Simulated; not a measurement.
# Geometry relaxation of Ga$_{2}$PN (part 1 of 2)

- system: Ga$_{2}$PN (P3m1, 4 atoms in the cell)
- method: DFT PBEsol, scalar-relativistic, plane waves, PAW, no spin polarisation

Figures and captions count atoms from 1; the log counts them from 0 in places.

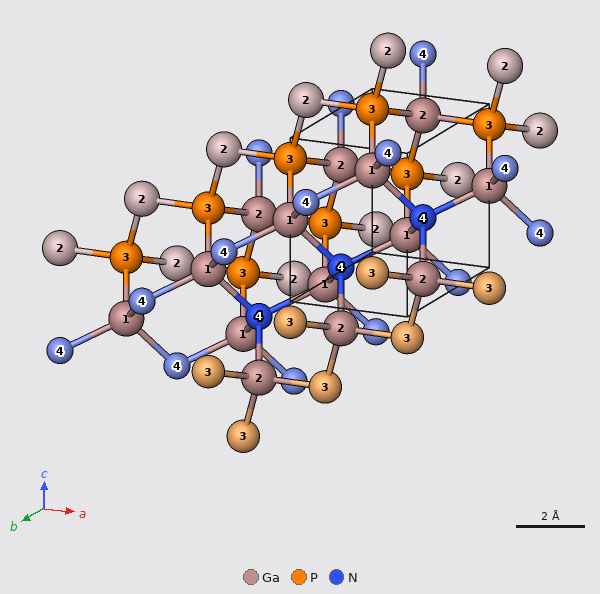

**Figure 1.** The input geometry (ball-and-stick view of the cell of the calculation, repeated 1 × 3 × 1, seen at an oblique angle; neighbours outside the cell are drawn fainter; atoms are numbered from 1 in the order of the input).

### Input
```yaml
crystal:
  lattice:
    - [3.5795352261, 0.0, 0.0]
    - [-1.7897676131, 3.0999684396, 0.0]
    - [0.0, 0.0, 5.9007325816]
  atoms:
    - { symbol: Ga, position: [0.0, 0.0, 0.50005449] }
    - { symbol: Ga, position: [0.6666666667, 0.3333333333, 5.449e-05] }
    - { symbol: P, position: [0.0, 0.0, 0.87394551] }
    - { symbol: "N", position: [0.6666666667, 0.3333333333, 0.37394551] }
basis:
  ecutwfc: 420
kpoints:
  mp_grid: { grid: [6, 6, 4] }
hamiltonian:
  xc: pbesol
scf:
  occupations: { method: gaussian, width: 0.1 }
output:
  forces: true
  stress: true
  eigenvalues: true
relax:
  adjacent_minimum: "off"
  f_tol: 0.05
  max_steps: 80
  cell: { stress_tol: 0.5 }
```

Launch command:
```bash
dft run input.yaml --threads 2 --pin off --max-ram 7168MiB --backend cpu --events-out ev --progress --plain --runs-dir out
```

### The program's output
```
Engine: dft, x86_64-unknown-linux-gnu
Pseudopotentials: kind: paw
Pseudopotential: Ga, paw, valence charge 13, recommended cutoff 420 eV (normal), Ga.paw
Pseudopotential: P, paw, valence charge 5, recommended cutoff 420 eV (normal), P.paw
Pseudopotential: N, paw, valence charge 5, recommended cutoff 420 eV (normal), N.paw
Functional definition: PBEsol
  exchange = pbesol_x
  correlation = pbesol_c
Crystal: 4 atoms, lattice volume = 65.477 Å³
Basis set: ecut = 420 eV, 1285 PW (Γ), exchange–correlation on 48×48×80 points (8 copies of the dense FFT grid, shifted against one another)
Bands: 22, of which v1, the nominal top of the filled ones, is band 18 counted from 1 (17 counted from 0)
Symmetry: 6 space group operations
Space group: P3m1 (ITA 156), of the structure as read, at distance tolerance 4.0e-5 Å
k-points: 24 of 144 (time reversal used)
Non-local potential: Ga, projectors of the file, l = 0: 2, l = 1: 2, l = 2: 3, l = 3: 1
Non-local potential: P, projectors of the file, l = 0: 2, l = 1: 2, l = 2: 2
Non-local potential: N, projectors of the file, l = 0: 2, l = 1: 2, l = 2: 1
PAW form: soft (Blöchl's): semilocal exchange-correlation on the pseudo side does not see the compensation charge
PAW frozen core: Ga, regenerated for the run's functional, and the local potential with it (the file was generated under x = pbe(κ = 0.804, μ = 0.2195149727645171), c = pbe(β = 0.06672455060314922))
PAW frozen core: P, regenerated for the run's functional, and the local potential with it (the file was generated under x = pbe(κ = 0.804, μ = 0.2195149727645171), c = pbe(β = 0.06672455060314922))
PAW frozen core: N, regenerated for the run's functional, and the local potential with it (the file was generated under x = pbe(κ = 0.804, μ = 0.2195149727645171), c = pbe(β = 0.06672455060314922))
PAW one-centre angular grid: Ga, 590 points (default); XC on 64 Gauss nodes
PAW one-centre angular grid: P, 110 points (default); XC on 64 Gauss nodes
PAW one-centre angular grid: N, 110 points (default); XC on 64 Gauss nodes
Initial density: superposition of atomic densities (neutral atoms: chi_scale 0, normalization atom), corrected by the library's trained network
Initial wavefunctions: pseudopotential atomic-orbital guess
Functional: x = pbesol(κ = 0.804, μ = 0.12345679012345678), c = pbesol(β = 0.046)
SCF iter   1: F=—  HF=-8605.042457 eV  |F-HF|=—  |Δ(HF+E_count)|=         —  Δρ=1.08e-2  dr2=8.48e-2  ethr=1.77e-3  ⟨swp⟩=5.9  Hψ=2493  notcnv=0
preconditioner: auto → Resta (q_TF=auto, 2.469 Å⁻¹)  ε∞=4.6  [insulator: Δε(μ)=1.246 eV  Ē_g=14.449 eV  σ=0.100 eV  W_gap=0.60  n_scr=22 (ndim 8)  ℏωp=27.5 eV  f_vac=0.021  D(μ)=0.22/eV (n_scr^D=0)  ε∞_Penn≈4.6]
SCF iter   2: F=—  HF=-8605.025273 eV  |F-HF|=—  |Δ(HF+E_count)|=   1.72e-2  Δρ=3.46e-3  dr2=8.53e-3  ethr=2.35e-4  ⟨swp⟩=2.0  Hψ=955  notcnv=0
SCF iter   3: F=—  HF=-8605.023796 eV  |F-HF|=—  |Δ(HF+E_count)|=   1.48e-3  Δρ=1.25e-3  dr2=1.22e-3  ethr=2.37e-5  ⟨swp⟩=2.1  Hψ=675  notcnv=0
SCF iter   4: F=—  HF=-8605.023624 eV  |F-HF|=—  |Δ(HF+E_count)|=   1.72e-4  Δρ=5.37e-4  dr2=1.90e-4  ethr=3.40e-6  ⟨swp⟩=3.0  Hψ=987  notcnv=0
SCF iter   5: F=—  HF=-8605.023588 eV  |F-HF|=—  |Δ(HF+E_count)|=   3.57e-5  Δρ=1.98e-4  dr2=2.52e-5  ethr=5.27e-7  ⟨swp⟩=2.0  Hψ=929  notcnv=0
SCF iter   6: F=—  HF=-8605.023603 eV  |F-HF|=—  |Δ(HF+E_count)|=   1.52e-5  Δρ=1.01e-4  dr2=7.74e-6  ethr=7.01e-8  ⟨swp⟩=3.0  Hψ=1021  notcnv=0
SCF iter   7: F=—  HF=-8605.023603 eV  |F-HF|=—  |Δ(HF+E_count)|=   4.05e-7  Δρ=1.81e-5  dr2=1.81e-7  ethr=2.15e-8  ⟨swp⟩=2.3  Hψ=799  notcnv=0
SCF iter   8: F=-8605.023603 eV  HF=-8605.023603 eV  |F-HF|=9.56e-8  |Δ(HF+E_count)|=   6.56e-8  Δρ=1.17e-5  dr2=9.62e-8  ethr=2.78e-10  ⟨swp⟩=7.0  Hψ=2622  notcnv=0
SCF 1 converged in 8 iterations: F = -8605.023603 eV  dr2 = 9.62e-8
  greatest PAW one-centre occupation: 0.995 electrons in one spin orbital (limit 2), on the Ga atom at site 0 (counted from 0), in its partial waves of l = 2
relax step   1: F+E_penalty+E_count = -8605.02360292 eV  Δ(F+E_penalty+E_count) = +0.000e0 eV  max|allowed force component| = 3.469e0 eV/Å  Δτ_max = 0.0000 Å  P = -1.542 GPa  Ω = 65.477 Å³  (8 SCF iters, dr2 threshold 1.00e-7 eV, accepted)
Crystal: 4 atoms, lattice volume = 62.716 Å³
Basis set: ecut = 420 eV, 1225 PW (Γ), exchange–correlation on 48×48×80 points (8 copies of the dense FFT grid, shifted against one another)
Initial density: handed on by an earlier stage of this run
Initial wavefunctions: those handed on with the density
iter 1 solved again at ethr=6.83e-4 eV; its pass at ethr=3.10e-3 eV (dr2=2.46e-1 eV) is discarded
SCF iter   1: F=—  HF=-8605.789698 eV  |F-HF|=—  |Δ(HF+E_count)|=         —  Δρ=2.50e-2  dr2=2.47e-1  ethr=6.83e-4  ⟨swp⟩=1.1  Hψ=3209  notcnv=0
preconditioner: auto → Resta (q_TF=auto, 2.487 Å⁻¹)  ε∞=4.6  [insulator: Δε(μ)=0.565 eV  Ē_g=14.793 eV  σ=0.100 eV  W_gap=0.59  n_scr=22 (ndim 8)  ℏωp=28.1 eV  f_vac=0.009  D(μ)=0.23/eV (n_scr^D=0)  ε∞_Penn≈4.6]
SCF iter   2: F=—  HF=-8605.730066 eV  |F-HF|=—  |Δ(HF+E_count)|=   5.96e-2  Δρ=1.13e-2  dr2=5.98e-2  ethr=6.83e-4  ⟨swp⟩=2.5  Hψ=789  notcnv=0
SCF iter   3: F=—  HF=-8605.715940 eV  |F-HF|=—  |Δ(HF+E_count)|=   1.41e-2  Δρ=4.54e-3  dr2=1.37e-2  ethr=1.66e-4  ⟨swp⟩=3.0  Hψ=1063  notcnv=0
SCF iter   4: F=—  HF=-8605.712567 eV  |F-HF|=—  |Δ(HF+E_count)|=   3.37e-3  Δρ=1.15e-3  dr2=2.12e-3  ethr=3.82e-5  ⟨swp⟩=2.8  Hψ=1073  notcnv=0
SCF iter   5: F=—  HF=-8605.712194 eV  |F-HF|=—  |Δ(HF+E_count)|=   3.73e-4  Δρ=5.12e-4  dr2=1.41e-4  ethr=5.88e-6  ⟨swp⟩=2.0  Hψ=955  notcnv=0
SCF iter   6: F=—  HF=-8605.712123 eV  |F-HF|=—  |Δ(HF+E_count)|=   7.12e-5  Δρ=1.90e-4  dr2=2.52e-5  ethr=3.93e-7  ⟨swp⟩=2.0  Hψ=972  notcnv=0
SCF iter   7: F=—  HF=-8605.712131 eV  |F-HF|=—  |Δ(HF+E_count)|=   8.51e-6  Δρ=6.09e-5  dr2=3.12e-6  ethr=6.99e-8  ⟨swp⟩=2.0  Hψ=895  notcnv=0
SCF iter   8: F=—  HF=-8605.712134 eV  |F-HF|=—  |Δ(HF+E_count)|=   2.42e-6  Δρ=3.20e-5  dr2=5.01e-7  ethr=8.66e-9  ⟨swp⟩=2.0  Hψ=882  notcnv=0
SCF iter   9: F=-8605.712134 eV  HF=-8605.712134 eV  |F-HF|=1.21e-9  |Δ(HF+E_count)|=   1.78e-7  Δρ=8.03e-6  dr2=4.38e-8  ethr=1.11e-9  ⟨swp⟩=7.5  Hψ=2987  notcnv=0
SCF 2 converged in 9 iterations: F = -8605.712134 eV  dr2 = 4.38e-8
relax step   2: F+E_penalty+E_count = -8605.71213352 eV  Δ(F+E_penalty+E_count) = -6.885e-1 eV  max|allowed force component| = 9.718e-1 eV/Å  Δτ_max = 0.1961 Å  P = -0.643 GPa  Ω = 62.716 Å³  energy of the carried Pulay correction = +3.285e-3 eV  (9 SCF iters, dr2 threshold 4.00e-7 eV, accepted)
Crystal: 4 atoms, lattice volume = 61.702 Å³
Basis set: ecut = 420 eV, 1189 PW (Γ), exchange–correlation on 48×48×80 points (8 copies of the dense FFT grid, shifted against one another)
iter 1 solved again at ethr=9.53e-5 eV; its pass at ethr=3.10e-3 eV (dr2=3.43e-2 eV) is discarded
SCF iter   1: F=—  HF=-8605.803167 eV  |F-HF|=—  |Δ(HF+E_count)|=         —  Δρ=8.65e-3  dr2=3.46e-2  ethr=9.53e-5  ⟨swp⟩=2.0  Hψ=3132  notcnv=0
preconditioner: auto → Kerker (q_TF=auto, 2.494 Å⁻¹)  [metal: Δε(μ)=0.067 eV  Ē_g=14.750 eV  σ=0.100 eV  W_gap=0.36  n_scr=22 (ndim 8)  ℏωp=28.4 eV  f_vac=0.007  D(μ)=0.71/eV (n_scr^D=2)]
SCF iter   2: F=—  HF=-8605.797322 eV  |F-HF|=—  |Δ(HF+E_count)|=   5.84e-3  Δρ=3.98e-3  dr2=1.06e-2  ethr=9.53e-5  ⟨swp⟩=2.1  Hψ=672  notcnv=0
SCF iter   3: F=—  HF=-8605.795765 eV  |F-HF|=—  |Δ(HF+E_count)|=   1.56e-3  Δρ=1.60e-3  dr2=3.40e-3  ethr=2.93e-5  ⟨swp⟩=1.4  Hψ=543  notcnv=0
SCF iter   4: F=—  HF=-8605.795089 eV  |F-HF|=—  |Δ(HF+E_count)|=   6.76e-4  Δρ=5.57e-4  dr2=5.15e-4  ethr=9.46e-6  ⟨swp⟩=2.0  Hψ=665  notcnv=0
SCF iter   5: F=—  HF=-8605.795022 eV  |F-HF|=—  |Δ(HF+E_count)|=   6.72e-5  Δρ=3.71e-4  dr2=1.58e-4  ethr=1.43e-6  ⟨swp⟩=2.0  Hψ=869  notcnv=0
SCF iter   6: F=—  HF=-8605.794962 eV  |F-HF|=—  |Δ(HF+E_count)|=   6.05e-5  Δρ=1.36e-4  dr2=1.58e-5  ethr=4.40e-7  ⟨swp⟩=2.0  Hψ=962  notcnv=0
SCF iter   7: F=—  HF=-8605.794962 eV  |F-HF|=—  |Δ(HF+E_count)|=   1.72e-7  Δρ=4.04e-5  dr2=1.41e-6  ethr=4.38e-8  ⟨swp⟩=3.0  Hψ=1005  notcnv=0
SCF iter   8: F=—  HF=-8605.794962 eV  |F-HF|=—  |Δ(HF+E_count)|=   2.80e-7  Δρ=2.35e-5  dr2=2.93e-7  ethr=1.11e-9  ⟨swp⟩=7.4  Hψ=2866  notcnv=0
SCF iter   9: F=-8605.794962 eV  HF=-8605.794962 eV  |F-HF|=9.42e-9  |Δ(HF+E_count)|=   2.41e-7  Δρ=8.99e-6  dr2=5.23e-8  ethr=8.14e-10  ⟨swp⟩=5.8  Hψ=2393  notcnv=0
SCF 3 converged in 9 iterations: F = -8605.794962 eV  dr2 = 5.23e-8
relax step   3: F+E_penalty+E_count = -8605.79496189 eV  Δ(F+E_penalty+E_count) = -8.283e-2 eV  max|allowed force component| = 2.269e-1 eV/Å  Δτ_max = 0.0834 Å  P = +0.669 GPa  Ω = 61.702 Å³  energy of the carried Pulay correction = +4.527e-3 eV  (9 SCF iters, dr2 threshold 4.00e-7 eV, accepted)
Crystal: 4 atoms, lattice volume = 62.280 Å³
iter 1 solved again at ethr=4.40e-6 eV; its pass at ethr=3.10e-3 eV (dr2=1.58e-3 eV) is discarded
SCF iter   1: F=—  HF=-8605.799320 eV  |F-HF|=—  |Δ(HF+E_count)|=         —  Δρ=2.05e-3  dr2=1.63e-3  ethr=4.40e-6  ⟨swp⟩=2.3  Hψ=2968  notcnv=0
preconditioner: auto → Kerker (q_TF=auto, 2.490 Å⁻¹)  [metal: Δε(μ)=0.070 eV  Ē_g=14.695 eV  σ=0.100 eV  W_gap=0.38  n_scr=22 (ndim 8)  ℏωp=28.2 eV  f_vac=0.010  D(μ)=0.62/eV (n_scr^D=2)]
SCF iter   2: F=—  HF=-8605.799010 eV  |F-HF|=—  |Δ(HF+E_count)|=   3.10e-4  Δρ=9.17e-4  dr2=4.20e-4  ethr=4.40e-6  ⟨swp⟩=2.0  Hψ=636  notcnv=0
SCF iter   3: F=—  HF=-8605.798962 eV  |F-HF|=—  |Δ(HF+E_count)|=   4.80e-5  Δρ=3.95e-4  dr2=1.69e-4  ethr=1.17e-6  ⟨swp⟩=1.0  Hψ=529  notcnv=0
SCF iter   4: F=—  HF=-8605.798944 eV  |F-HF|=—  |Δ(HF+E_count)|=   1.85e-5  Δρ=1.23e-4  dr2=3.34e-5  ethr=4.70e-7  ⟨swp⟩=2.5  Hψ=830  notcnv=0
SCF iter   5: F=—  HF=-8605.798941 eV  |F-HF|=—  |Δ(HF+E_count)|=   3.08e-6  Δρ=8.74e-5  dr2=6.13e-6  ethr=9.29e-8  ⟨swp⟩=2.1  Hψ=953  notcnv=0
SCF iter   6: F=—  HF=-8605.798936 eV  |F-HF|=—  |Δ(HF+E_count)|=   4.22e-6  Δρ=3.02e-5  dr2=7.40e-7  ethr=1.70e-8  ⟨swp⟩=2.0  Hψ=952  notcnv=0
SCF iter   7: F=-8605.798937 eV  HF=-8605.798937 eV  |F-HF|=2.58e-9  |Δ(HF+E_count)|=   1.08e-7  Δρ=7.04e-6  dr2=4.80e-8  ethr=1.11e-9  ⟨swp⟩=6.9  Hψ=2592  notcnv=0
SCF 4 converged in 7 iterations: F = -8605.798937 eV  dr2 = 4.80e-8
relax step   4: F+E_penalty+E_count = -8605.79893658 eV  Δ(F+E_penalty+E_count) = -3.975e-3 eV  max|allowed force component| = 4.575e-2 eV/Å  Δτ_max = 0.0134 Å  P = -0.210 GPa  Ω = 62.280 Å³  energy of the carried Pulay correction = +3.817e-3 eV  (7 SCF iters, dr2 threshold 4.00e-7 eV, accepted)
Initial wavefunctions: pseudopotential atomic-orbital guess (no wavefunctions were taken with the density)
iter 1 solved again at ethr=9.21e-8 eV; its pass at ethr=3.10e-3 eV (dr2=3.32e-5 eV) is discarded
SCF iter   1: F=—  HF=-8605.795632 eV  |F-HF|=—  |Δ(HF+E_count)|=         —  Δρ=1.57e-4  dr2=2.79e-6  ethr=9.21e-8  ⟨swp⟩=4.2  Hψ=4019  notcnv=0
preconditioner: auto → Kerker (q_TF=auto, 2.490 Å⁻¹)  [metal: Δε(μ)=0.070 eV  Ē_g=14.697 eV  σ=0.100 eV  W_gap=0.38  n_scr=22 (ndim 8)  ℏωp=28.2 eV  f_vac=0.010  D(μ)=0.62/eV (n_scr^D=2)]
SCF iter   2: F=—  HF=-8605.795640 eV  |F-HF|=—  |Δ(HF+E_count)|=   8.01e-6  Δρ=9.41e-5  dr2=1.58e-6  ethr=7.76e-9  ⟨swp⟩=2.0  Hψ=957  notcnv=0
SCF iter   3: F=—  HF=-8605.795641 eV  |F-HF|=—  |Δ(HF+E_count)|=   1.00e-6  Δρ=3.33e-5  dr2=1.73e-7  ethr=4.39e-9  ⟨swp⟩=2.8  Hψ=989  notcnv=0
SCF iter   4: F=—  HF=-8605.795641 eV  |F-HF|=—  |Δ(HF+E_count)|=   5.84e-8  Δρ=4.71e-6  dr2=1.46e-8  ethr=4.79e-10  ⟨swp⟩=2.0  Hψ=947  notcnv=0
SCF iter   5: F=—  HF=-8605.795641 eV  |F-HF|=—  |Δ(HF+E_count)|=   1.09e-9  Δρ=2.24e-6  dr2=6.01e-9  ethr=1.11e-11  ⟨swp⟩=6.3  Hψ=2385  notcnv=0
SCF iter   6: F=-8605.795641 eV  HF=-8605.795641 eV  |F-HF|=8.24e-10  |Δ(HF+E_count)|=   1.50e-9  Δρ=9.17e-7  dr2=1.48e-9  ethr=1.11e-11  ⟨swp⟩=4.2  Hψ=1915  notcnv=0
SCF 5 converged in 6 iterations: F = -8605.795641 eV  dr2 = 1.48e-9
relax step   5: F+E_penalty+E_count = -8605.79564071 eV  Δ(F+E_penalty+E_count) = +3.296e-3 eV  max|allowed force component| = 4.605e-2 eV/Å  Δτ_max = 0.0000 Å  P = -0.269 GPa  Ω = 62.280 Å³  stress off target by 4.82e-1 GPa  SCF on the basis re-selected at this cell (its energy is not comparable with the rows above)  (6 SCF iters)
```
